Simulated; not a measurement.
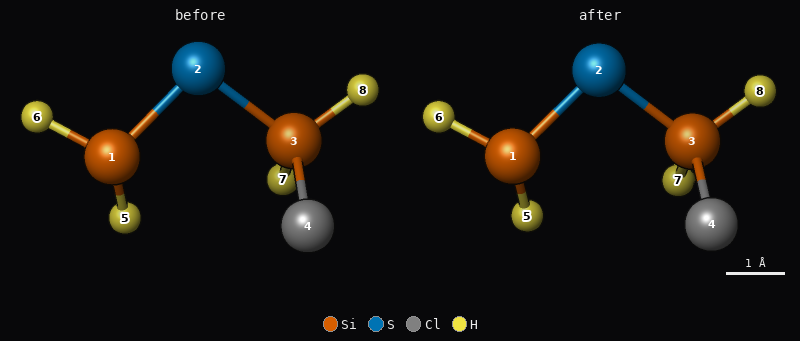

The structure of Si$_{2}$H$_{4}$SCl (multiplicity 2) before (left) and after (right) a relaxation, at one scale.

The picture is a ball-and-stick view, seen face on.

The start comes from PBE-D4/def2-SVP.

These are results of UKS PBE0-D4/def2-TZVP, not measurements.

Input
```yaml
crystal:
  periodic: [false, false, false]
  atoms:
    - {symbol: Si, position_ang: [-0.854571, 1.651566, 0.170128]}
    - {symbol: S, position_ang: [1.026121, 0.744092, 0.769780]}
    - {symbol: Si, position_ang: [0.638909, -1.259661, 0.084407]}
    - {symbol: Cl, position_ang: [-1.152538, -1.986222, 0.865543]}
    - {symbol: H, position_ang: [-1.296693, 1.077979, -1.158253]}
    - {symbol: H, position_ang: [-0.560170, 3.124845, 0.042023]}
    - {symbol: H, position_ang: [0.515914, -1.308813, -1.408566]}
    - {symbol: H, position_ang: [1.775228, -2.100885, 0.579139]}
basis:
  gaussian: {orbitals: def2-TZVP}
magnetization: {spin_polarized: true, initial_magnetization: 1}
hamiltonian: {xc: pbe0, dispersion: d4}
relax: {f_tol: 0.005, max_steps: 150}
```

Q: Describe what moved and what it gained.

A: The atom that moves furthest after the best rigid fit is H7 (0.10 Å). By element the largest moves are H 0.10 Å, S 0.08 Å, Cl 0.07 Å, Si 0.04 Å. Some distances before and after: Si1–S2 2.173 → 2.140 Å, Si3–Cl4 2.085 → 2.053 Å, S2–Si3 2.153 → 2.122 Å, Si1–H5 1.513 → 1.491 Å. The energy falls by 0.94 kcal/mol in 9 accepted moves (10 points after the start). The largest force component goes from 0.49 to 0.0022 eV/Å. The line search rejected the trial step at point 6 of the run, counted from 0.

Time and hardware: the PBE0-D4/def2-TZVP relaxation behind this (8 atoms in its input) took 49 s (wall time) on 4 threads (processor not recorded). The program was a development build.
